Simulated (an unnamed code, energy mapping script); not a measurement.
# Spin model of GdN in a distorted rock-salt structure from collinear orders (strain along z +6 %)

Aim: the exchange couplings of GdN in a distorted rock-salt structure from the energies of a few collinear orders, and the ordering temperature that they give.

Method: LDA with U = 7.8 eV on Gd f, ortho-atomic projectors; plane waves, U on orthogonalised atomic orbitals unless named otherwise, collinear spin, no spin–orbit coupling, in the unnamed code.

### 1. The structure

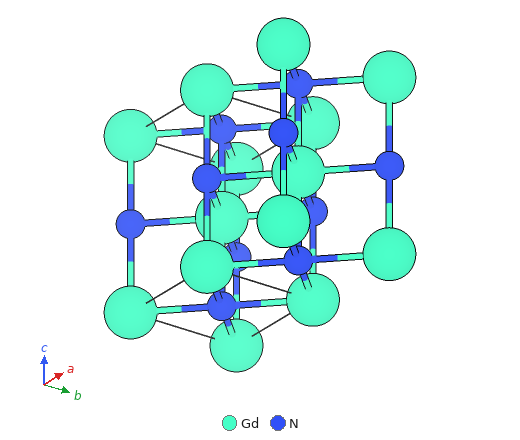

Start, viewed from a free direction; gadolinium teal, nitrogen blue. 2×1×1 cells are drawn. This picture shows the conventional cell, with its axes. Some periodic images of atoms are drawn too.

As a file:

```cif
data_structure
_symmetry_space_group_name_H-M 'P 1'
_symmetry_Int_Tables_number 1
_cell_length_a 3.6479
_cell_length_b 3.6479
_cell_length_c 3.5401
_cell_angle_alpha 60.972
_cell_angle_beta 60.972
_cell_angle_gamma 58.055
_cell_volume 33.25
loop_
_atom_site_label
_atom_site_type_symbol
_atom_site_fract_x
_atom_site_fract_y
_atom_site_fract_z
_atom_site_occupancy
Gd1 Gd 0.00000 0.00000 0.00000 1
N2 N 0.50000 0.50000 0.50000 1
```

This cell was built for the study (rocksalt prototype, lattice guessed from radii), not taken from an experiment; the compound need not form in this structure.

The parent cell was relaxed beforehand in the unnamed code under PBE with U = 6.9 eV on Gd f, ortho-atomic projectors, from parallel moments.

This cell differs from the relaxed one by: strain along z +6 %. Atoms follow the cell and are not relaxed.

The U corrects the self-interaction that lets semilocal functionals spread d and f electrons too far. Its value here is typed, not computed.

### 2. One set of occupation matrices for all orders

A corrected shell can settle in several orbital fillings. One parallel run, with an occupation width a fifth wider than the orders use, therefore is to supply the occupation matrices. All orders start from them.

Input file input.yaml:

```yaml
crystal:
  lattice:
    - [0.0, 2.503250978, 2.6534460367]
    - [2.503250978, 0.0, 2.6534460367]
    - [2.503250978, 2.503250978, 0.0]
  atoms:
    - { symbol: Gd, position: [0.0, 0.0, 0.0], spin: 7.0 }
    - { symbol: "N", position: [0.5, 0.5, 0.5] }
magnetization:
  spin_polarized: true
kpoints:
  mp_grid: { grid: [12, 12, 12] }
hamiltonian:
  xc: lda
  hubbard:
    sites: [{ species: Gd, l: f, u_eff: 7.8 }]
    projectors: ortho-atomic
scf:
  occupations: { method: fermi_dirac, width: 0.036 }
output:
  eigenvalues: true
```

Command:

```console
$ dft run input.yaml --threads 4 --pin off --max-ram 8192MiB --backend cpu --events-out ev --progress --plain --runs-dir out
```

Numbers of over 12 decimals in the logs are rounded to 6 here.

Output:

```text
Engine: dft, aarch64-unknown-linux-gnu
Pseudopotentials: kind: paw
Pseudopotential: Gd, paw, valence charge 18, recommended cutoff 420 eV (normal), Gd.paw
Pseudopotential: N, paw, valence charge 5, recommended cutoff 420 eV (normal), N.paw
Functional definition: SPW92
  exchange = slater_x
  correlation = pw_c
Crystal: 2 atoms, lattice volume = 33.254 Å³
Basis set: ecut = 420 eV, 641 PW (Γ)
Bands: 19, of which v1, the nominal top of the filled ones, is band 12 counted from 1 (11 counted from 0)
Symmetry: 16 space group operations
Space group: I4/mmm (ITA 139), of the structure as read, at distance tolerance 3.2e-5 Å
Magnetic group: BNS 139.531 (UNI 1191), of the structure as read, at distance tolerance 3.2e-5 Å
k-points: 163 of 1728
Non-local potential: Gd, projectors of the file, l = 0: 3, l = 1: 2, l = 2: 2, l = 3: 3
Non-local potential: N, projectors of the file, l = 0: 2, l = 1: 2, l = 2: 1
PAW form: soft (Blöchl's): semilocal exchange-correlation on the pseudo side does not see the compensation charge
PAW frozen core: Gd, regenerated for the run's functional, and the local potential with it (the file was generated under x = pbe(κ = 0.804, μ = 0.219515), c = pbe(β = 0.066725))
PAW frozen core: N, regenerated for the run's functional, and the local potential with it (the file was generated under x = pbe(κ = 0.804, μ = 0.219515), c = pbe(β = 0.066725))
PAW one-centre angular grid: Gd, 590 points (default); XC on 64 Gauss nodes
PAW one-centre angular grid: N, 110 points (default); XC on 64 Gauss nodes
Initial density: superposition of atomic densities (chi_scale 0.1, normalization cell, long waves kept (reshape's long-wave potential 0.00 eV rms))
Starting moments: Σ|m| = 7 μB on 1 of 2 sites
Initial wavefunctions: pseudopotential atomic-orbital guess
Functional: x = slater, c = lda
iter 1 solved again at ethr=2.60e-3 eV; its pass at ethr=3.10e-3 eV (dr2=5.98e-1 eV) is discarded
SCF iter   1: F=—  HF=-9502.600818 eV  |F-HF|=—  |Δ(HF+E_count)|=         —  Δρ=5.40e-2 (↑2.91e-2 ↓5.40e-2)  dr2=5.96e-1  dr2_m=3.92e-1  M=7.000 μB ∫|m|=7.148 μB  β_m=0.30  ethr=2.60e-3  ⟨swp⟩=1.0  Hψ=34381  notcnv=0
Mixer restart at iter 1: flushing history
preconditioner: auto → Kerker (q_TF=auto, 2.566 Å⁻¹)  [metal: Δε(μ)=0.064 eV  Ē_g=14.553 eV  σ=0.036 eV  W_gap=0.42  n_scr=14 (ndim 8)  ℏωp=29.5 eV  f_vac=0.000  D(μ)=0.02/eV (n_scr^D=0)]
spin=Collinear: Kerker preconditioning applied to the charge; magnetization (m = ρ↑ − ρ↓) channel mixes plain (no charge-response kernel on spin).
SCF iter   2: F=—  HF=-9503.046948 eV  |F-HF|=—  |Δ(HF+E_count)|=   4.46e-1  Δρ=4.12e-2 (↑2.29e-2 ↓4.12e-2)  dr2=3.23e-1  dr2_m=2.27e-1  M=7.000 μB ∫|m|=7.182 μB  β_m=0.65  ethr=2.59e-3  ⟨swp⟩=1.9  Hψ=8017  notcnv=0
[...]
SCF iter   8: F=—  HF=-9503.639756 eV  |F-HF|=—  |Δ(HF+E_count)|=   5.21e-6  Δρ=3.60e-5 (↑3.60e-5 ↓3.40e-5)  dr2=1.44e-6  dr2_m=7.54e-8  M=7.000 μB ∫|m|=7.279 μB  β_m=0.92  ethr=1.36e-7  ⟨swp⟩=2.5  Hψ=9708  notcnv=0  defer=9
SCF iter   9: F=—  HF=-9503.639757 eV  |F-HF|=—  |Δ(HF+E_count)|=   6.80e-7  Δρ=1.30e-5 (↑1.30e-5 ↓1.11e-5)  dr2=1.75e-7  dr2_m=1.56e-8  M=7.000 μB ∫|m|=7.279 μB  β_m=0.91  ethr=6.27e-9  ⟨swp⟩=2.3  Hψ=8888  notcnv=0  defer=9
iter 10 met the thresholds in force, and the SCF goes on: an eigenvalue changes by 0.89 meV, over its tolerance of 0.50 meV (output.eigenvalues, Limitations)
SCF iter  10: F=-9503.639756 eV  HF=-9503.639756 eV  |F-HF|=5.01e-8  |Δ(HF+E_count)|=   1.32e-7  Δρ=9.44e-6 (↑9.44e-6 ↓6.33e-6)  dr2=5.99e-8  dr2_m=1.59e-9  M=7.000 μB ∫|m|=7.279 μB  β_m=0.81  ethr=4.35e-10  ⟨swp⟩=2.2  Hψ=21560  notcnv=0
SCF iter  11: F=-9503.639756 eV  HF=-9503.639756 eV  |F-HF|=9.91e-10  |Δ(HF+E_count)|=   8.88e-9  Δρ=1.39e-6 (↑1.39e-6 ↓1.16e-6)  dr2=1.75e-9  dr2_m=1.95e-11  M=7.000 μB ∫|m|=7.279 μB  ethr=2.61e-10  ⟨swp⟩=1.0  Hψ=17377  notcnv=0
SCF 1 converged in 11 iterations: F = -9503.639756 eV  dr2 = 1.75e-9
[...]
SCF converged after 11 iterations
an eigenvalue changed by more than its tolerance at an iteration that met the thresholds in force, so the SCF went on 1 time: the last check found none over its tolerance
Magnetization: 7.0000 μB (15.0000 up, 8.0000 down)
Absolute magnetization: 7.2794 μB (∫|ρ↑−ρ↓|, with the PAW one-centre terms)
Spin contamination: 0.0233 ħ² per cell (⟨S²⟩ above its minimum at these occupations)
Per-site moments (μB) at R_I (Å): [(6.938776, 1.032591), (-0.138108, 1.032591)]
Free energy (F): -9503.639756 eV
Harris-Foulkes:  -9503.639756 eV  (|F-HF|=9.91e-10)
Internal energy: -9503.639533 eV  (E = F + TS)
E sigma→0 (E₀):  -9503.639644 eV
Entropy (-TS):   -0.000224 eV (-0.112 meV/atom)
Fermi energy:    13.026568 eV
--- Per-component energies (eV) ---
  E_band       = 3.595339
  E_kinetic    = 532.382067
  E_local      = -1996.602510  (includes V_loc(G=0)·N_el)
  E_nonlocal   = 337.247269
  E_hartree    = 806.624298
  E_xc         = -292.048774
  E_vxc        = -330.018001  (∫ρ·V_xc dr)
  E_hubbard    = 0.165233  (on-site DFT+U / exact-exchange correction)
  E_vhub       = -27.070922  (the Hubbard potential's part of the band-sum identity)
  E_paw        = -6360.994083  (= ΣΔE_a)
  E_vpaw       = -125.591531  (= ΣTr[D̂ρ^β])
  E_aug_tail   = 0.000086  (compensation charges beyond the density's cutoff)
  E_ewald      = -2531.772196
  E_core_change = 1.359077  (= ΣΔE_core)
  E_smearing   = -0.000224  (= −TS)
  E_closure    = 0.000000  (closes the sum)
  Σ components = -9503.639756   (vs F -9503.639756, Δ=0.00e0)
--- Band table (eV; the first three rows and the last of 326) ---
  k-point 0 ↑: bands = [... 8 lower, 5.2148, 5.3971, 5.4044, 5.4044, 13.0279, 13.2525, 13.2525, 15.0110, ... 3 higher]
  k-point 1 ↑: bands = [... 8 lower, 5.2241, 5.3912, 5.3955, 5.4035, 12.5783, 12.8566, 12.9609, 15.2166, ... 3 higher]
  k-point 2 ↑: bands = [... 8 lower, 5.2506, 5.3720, 5.3738, 5.4040, 11.6002, 12.2078, 12.3331, 15.5811, ... 3 higher]
  k-point 162 ↓: bands = [... 8 lower, 13.3367, 18.0980, 18.1000, 18.1231, 18.1231, 18.2095, 18.4203, 18.4203, ... 3 higher]
Occupation matrices written to <dir>
```

Run time: 8 s. Hardware: 4 threads of Arm Neoverse N1, shared host; peak memory 0.52 GiB; 28 s of CPU time.

The column dr2 measures how far the density is from self-consistency, as an energy; F and HF (Harris–Foulkes) agree once it is small.

Numbers from this step:

```
final state                       : ferromagnetic
electrons in the corrected shells : 7.026 e
largest moment                    : 6.939 μB
```

### 3. Run 1 (parallel; cell A, 4 atoms)

The parallel order is the zero of energy for this cell and mesh.

Input file input.yaml:

```yaml
crystal:
  lattice:
    - [0.0, -2.503250978, -2.6534460367]
    - [-2.503250978, 0.0, -2.6534460367]
    - [2.503250978, 2.503250978, -5.3068920734]
  atoms:
    - { symbol: Gd, position: [0.5, 0.5, 0.5], spin: 7.0 }
    - { symbol: Gd, position: [0.0, 0.0, 0.0], spin: 7.0 }
    - { symbol: "N", position: [0.75, 0.75, 0.75] }
    - { symbol: "N", position: [0.25, 0.25, 0.25] }
magnetization:
  spin_polarized: true
kpoints:
  mp_grid: { grid: [12, 12, 12] }
hamiltonian:
  xc: lda
  hubbard:
    sites:
      - { species: Gd, l: f, u_eff: 7.8 }
      - { site: 0, l: f, u_eff: 7.8, starting_ns: [{ spin: up, occupation_matrix: gd1_major }, { spin: down, occupation_matrix: gd1_minor }] }
      - { site: 1, l: f, u_eff: 7.8, starting_ns: [{ spin: up, occupation_matrix: gd1_major }, { spin: down, occupation_matrix: gd1_minor }] }
    projectors: ortho-atomic
    occupation_matrices:
      gd1_major:
        matrix:
          - [0.999, 0.0, 0.0, 0.0, 0.0, 0.0, 0.0]
          - [0.0, 0.999, 0.0, 0.0, 0.0, 0.0, 0.0]
          - [0.0, 0.0, 0.999, 0.0, 0.0, 0.0, 0.0]
          - [0.0, 0.0, 0.0, 0.999, 0.0, 0.0, 0.0]
          - [0.0, 0.0, 0.0, 0.0, 0.999, 0.0, 0.0]
          - [0.0, 0.0, 0.0, 0.0, 0.0, 0.999, 0.0]
          - [0.0, 0.0, 0.0, 0.0, 0.0, 0.0, 0.999]
      gd1_minor:
        matrix:
          - [0.007, 0.0, 0.0, 0.0, 0.0, 0.0, 0.0]
          - [0.0, 0.005, 0.0, 0.0, 0.0, -0.003, 0.0]
          - [0.0, 0.0, 0.005, 0.0, 0.0, 0.0, 0.003]
          - [0.0, 0.0, 0.0, 0.003, 0.0, 0.0, 0.0]
          - [0.0, 0.0, 0.0, 0.0, 0.001, 0.0, 0.0]
          - [0.0, -0.003, 0.0, 0.0, 0.0, 0.007, 0.0]
          - [0.0, 0.0, 0.003, 0.0, 0.0, 0.0, 0.007]
scf:
  occupations: { method: fermi_dirac, width: 0.03 }
output:
  eigenvalues: true
```

Output:

```text
[...]
Crystal: 4 atoms, lattice volume = 66.509 Å³
Basis set: ecut = 420 eV, 1289 PW (Γ)
Bands: 36, of which v1, the nominal top of the filled ones, is band 23 counted from 1 (22 counted from 0)
Symmetry: 8 space group operations
[...]
k-points: 476 of 1728
[...]
Starting moments: Σ|m| = 14 μB on 2 of 4 sites
[...]
SCF iter   1: F=—  HF=-19007.349672 eV  |F-HF|=—  |Δ(HF+E_count)|=         —  Δρ=5.96e-2 (↑2.92e-2 ↓5.96e-2)  dr2=1.43e0  dr2_m=9.11e-1  M=14.000 μB ∫|m|=14.327 μB  β_m=1.00  ethr=3.10e-3  ⟨swp⟩=5.7  Hψ=120630  notcnv=0
[...]
SCF iter   6: F=—  HF=-19007.270255 eV  |F-HF|=—  |Δ(HF+E_count)|=   1.26e-2  Δρ=3.48e-4 (↑2.90e-4 ↓3.48e-4)  dr2=1.80e-4  dr2_m=1.14e-5  M=14.000 μB ∫|m|=14.555 μB  β_m=0.30  ethr=5.48e-6  ⟨swp⟩=2.6  Hψ=68362  notcnv=0  defer=1588
[...]
spin-set hold released at iteration 6 (site moments contracting): the magnetisation degrees of freedom join the quasi-Newton model from the next iteration; the mixer history was flushed
SCF iter   7: F=—  HF=-19007.274571 eV  |F-HF|=—  |Δ(HF+E_count)|=   4.32e-3  Δρ=3.50e-4 (↑2.66e-4 ↓3.50e-4)  dr2=2.00e-4  dr2_m=9.36e-6  M=14.000 μB ∫|m|=14.556 μB  β_m=0.65  ethr=3.91e-7  ⟨swp⟩=2.0  Hψ=62909  notcnv=0  defer=1588
[...]
SCF iter  12: F=-19007.279351 eV  HF=-19007.279351 eV  |F-HF|=7.92e-9  |Δ(HF+E_count)|=   3.87e-7  Δρ=6.59e-6 (↑4.46e-6 ↓6.59e-6)  dr2=4.31e-8  dr2_m=1.01e-8  M=14.000 μB ∫|m|=14.560 μB  ethr=2.17e-10  ⟨swp⟩=8.1  Hψ=118935  notcnv=0
SCF 1 converged in 12 iterations: F = -19007.279351 eV  dr2 = 4.31e-8
[...]
SCF converged after 12 iterations
Magnetization: 14.0000 μB (30.0000 up, 16.0000 down)
Absolute magnetization: 14.5601 μB (∫|ρ↑−ρ↓|, with the PAW one-centre terms)
[...]
Per-site moments (μB) at R_I (Å): [(6.938869, 1.032591), (6.938869, 1.032591), (-0.138449, 1.032591), (-0.138449, 1.032591)]
Free energy (F): -19007.279351 eV
[...]
Internal energy: -19007.278971 eV  (E = F + TS)
E sigma→0 (E₀):  -19007.279161 eV
Entropy (-TS):   -0.000380 eV (-0.095 meV/atom)
Fermi energy:    13.030737 eV
[...]
--- Specified on-site occupations, and those of the state reported ---
  electrons in the specified blocks: 14.0560 specified, 14.0520 found
  site 0 (l=f) ↓: largest change of an orbital's occupation 0.0006; electrons 0.0350 specified, 0.0343 found; spectral distance 0.0009
[...]
site 1 (l=f) ↑: largest change of an orbital's occupation 0.0005; electrons 6.9930 specified, 6.9917 found; spectral distance 0.0008
[...]
--- Band table (eV; the first three rows and the last of 952) ---
  k-point 0 ↑: bands = [... 19 lower, 5.3971, 5.4045, 5.4045, 5.4214, 5.5670, 8.8744, 10.6324, 10.6712, ... 9 higher]
  k-point 1 ↑: bands = [... 19 lower, 5.3958, 5.4022, 5.4041, 5.4198, 5.5527, 8.9325, 10.6603, 10.7014, ... 9 higher]
  k-point 2 ↑: bands = [... 19 lower, 5.3913, 5.3955, 5.4036, 5.4159, 5.5130, 9.1015, 10.7437, 10.7912, ... 9 higher]
  k-point 475 ↓: bands = [... 19 lower, 18.0114, 18.0686, 18.0686, 18.0772, 18.0772, 18.1377, 18.1377, 18.2139, ... 9 higher]
Occupation matrices written to <dir>
```

Elapsed: 67 s, on 4 threads; peak memory 1.9 GiB.

Spin moment in the sphere by atom:

| atom | spin moment in the sphere (μB) |
| --- | --- |
| Gd1 | 6.94 |
| Gd2 | 6.94 |
| N3 | -0.14 |
| N4 | -0.14 |

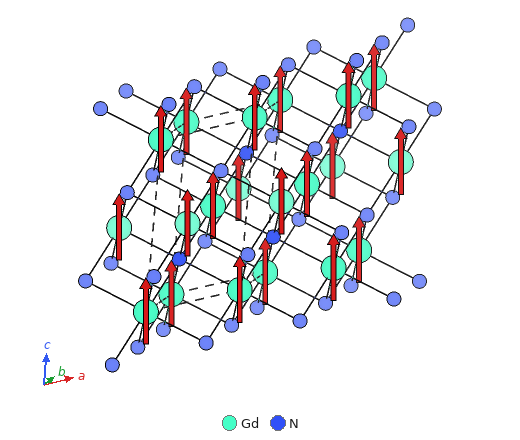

Spin moment in the sphere as arrows, the longest 6.94 μB. Up and down stand for the sign. Arrows give size and sign along the axis of quantisation, drawn up and down the page. 2×1×1 cells are drawn. Some periodic images of atoms are drawn too.

The run ends ferromagnetic.

### 4. Run 2 (compensated +−; cell A, 4 atoms)

This order reverses 2 of the 4 neighbours at 3.54 Å, 4 of the 8 neighbours at 3.65 Å and 4 of the 4 neighbours at 5.01 Å, counted for an average magnetic atom.

input.yaml, as its differences from that of step 3:

```diff
@@ -7,3 +7,3 @@
     - { symbol: Gd, position: [0.5, 0.5, 0.5], spin: 7.0 }
-    - { symbol: Gd, position: [0.0, 0.0, 0.0], spin: 7.0 }
+    - { symbol: Gd, position: [0.0, 0.0, 0.0], spin: -7.0 }
     - { symbol: "N", position: [0.75, 0.75, 0.75] }
@@ -20,3 +20,3 @@
       - { site: 0, l: f, u_eff: 7.8, starting_ns: [{ spin: up, occupation_matrix: gd1_major }, { spin: down, occupation_matrix: gd1_minor }] }
-      - { site: 1, l: f, u_eff: 7.8, starting_ns: [{ spin: up, occupation_matrix: gd1_major }, { spin: down, occupation_matrix: gd1_minor }] }
+      - { site: 1, l: f, u_eff: 7.8, starting_ns: [{ spin: up, occupation_matrix: gd1_minor }, { spin: down, occupation_matrix: gd1_major }] }
     projectors: ortho-atomic
```

Output:

```text
[...]
Crystal: 4 atoms, lattice volume = 66.509 Å³
Basis set: ecut = 420 eV, 1289 PW (Γ)
Bands: 36, of which v1, the nominal top of the filled ones, is band 23 counted from 1 (22 counted from 0)
Symmetry: 4 space group operations
[...]
k-points: 476 of 1728
[...]
Starting moments: Σ|m| = 14 μB on 2 of 4 sites
Starting magnetic order: antiferromagnet; a translation exchanges its spin sublattices: spin-degenerate at every k-point
[...]
the translation (0.5, 0.5, 0.5) carries every atom to within crystal.symmetry.tolerance of an atom of its element with the starting moment reversed, but both spin channels are solved: the dense FFT box has an odd point count along it
SCF iter   1: F=—  HF=-19007.350392 eV  |F-HF|=—  |Δ(HF+E_count)|=         —  Δρ=4.69e-2 (↑4.69e-2 ↓4.69e-2)  dr2=1.43e0  dr2_m=9.08e-1  M=0.000 μB ∫|m|=14.222 μB  β_m=1.00  ethr=3.10e-3  ⟨swp⟩=5.3  Hψ=116990  notcnv=0  defer=787
[...]
spin=Collinear: Resta preconditioning applied to the charge; magnetization (m = ρ↑ − ρ↓) channel mixes plain (no charge-response kernel on spin).
SCF iter   2: F=—  HF=-19007.229730 eV  |F-HF|=—  |Δ(HF+E_count)|=   1.21e-1  Δρ=1.95e-2 (↑1.95e-2 ↓1.95e-2)  dr2=5.50e-1  dr2_m=6.96e-3  M=0.000 μB ∫|m|=14.280 μB  β_m=1.00  ethr=3.10e-3  ⟨swp⟩=2.3  Hψ=48446  notcnv=0  defer=6976
[...]
SCF iter  12: F=-19007.266993 eV  HF=-19007.266994 eV  |F-HF|=6.50e-9  |Δ(HF+E_count)|=   5.26e-8  Δρ=1.95e-6 (↑1.95e-6 ↓1.95e-6)  dr2=9.72e-9  dr2_m=3.33e-11  M=0.000 μB ∫|m|=14.278 μB  ethr=2.17e-10  ⟨swp⟩=9.7  Hψ=148595  notcnv=0
SCF 1 converged in 12 iterations: F = -19007.266993 eV  dr2 = 9.72e-9
[...]
SCF converged after 12 iterations
Magnetization: 0.0000 μB (23.0000 up, 23.0000 down)
Absolute magnetization: 14.2776 μB (∫|ρ↑−ρ↓|, with the PAW one-centre terms)
[...]
Per-site moments (μB) at R_I (Å): [(6.933877, 1.032591), (-6.933877, 1.032591), (1.6216554870067234e-9, 1.032591), (1.6216547309283074e-9, 1.032591)]
Free energy (F): -19007.266993 eV
[...]
Internal energy: -19007.266667 eV  (E = F + TS)
E sigma→0 (E₀):  -19007.266830 eV
Entropy (-TS):   -0.000327 eV (-0.082 meV/atom)
Fermi energy:    12.968984 eV
[...]
--- Specified on-site occupations, and those of the state reported ---
  electrons in the specified blocks: 14.0560 specified, 14.0511 found
[...]
--- Band table (eV; the first three rows and the last of 952) ---
  k-point 0 ↑: bands = [... 19 lower, 10.7231, 12.7870, 12.9978, 13.0023, 15.3586, 15.6155, 15.8389, 15.8483, ... 9 higher]
  k-point 1 ↑: bands = [... 19 lower, 10.7499, 12.6952, 12.8979, 12.9402, 15.4005, 15.7211, 15.8718, 15.8733, ... 9 higher]
  k-point 2 ↑: bands = [... 19 lower, 10.8297, 12.4162, 12.6753, 12.7688, 15.5040, 15.8500, 15.9725, 16.0945, ... 9 higher]
  k-point 475 ↓: bands = [... 19 lower, 11.1560, 11.2236, 11.5181, 11.7150, 15.0327, 15.7507, 17.9612, 18.0494, ... 9 higher]
Occupation matrices written to <dir>
```

It took 62 s on 4 threads; peak memory 2 GiB.

Spin moment in the sphere by atom:

| atom | spin moment in the sphere (μB) |
| --- | --- |
| Gd1 | 6.93 |
| Gd2 | -6.93 |
| N3 | 0.00 |
| N4 | 0.00 |

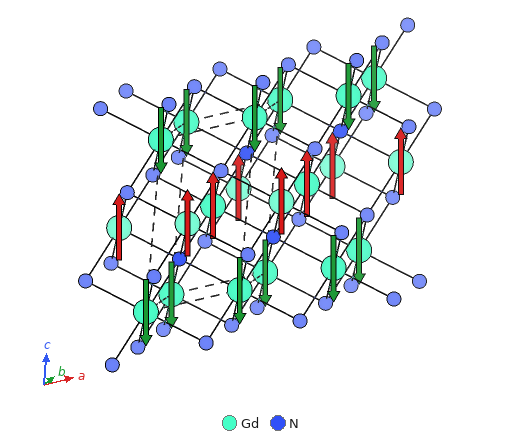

Spin moment in the sphere as arrows, the longest 6.93 μB. Up and down stand for the sign. Arrows give size and sign along the axis of quantisation, drawn up and down the page. The two directions have two colours. 2×1×1 cells are drawn. Some periodic images of atoms are drawn too.

The run ends antiferromagnetic, 6.17 meV a magnetic atom above the parallel order of its cell.

(Continued in part 2 of 3.)

[Logs and program files are shortened in this print: banners, set-up blocks, solver, clock and traceback lines can be left out without a mark of their own.]

[Logs are printed without paths, hosts, clocks, repeated set-up lines and the standing remarks that a program may print on its own settings, such as how far it seeks lower states.]

[Hosts, paths, dates, database ids (printed as entryN), source tags and the programs' standing remarks are cut or masked in the printed files.]

[Where a cell is said to come from a database of computed structures, the database is the Materials Project.]
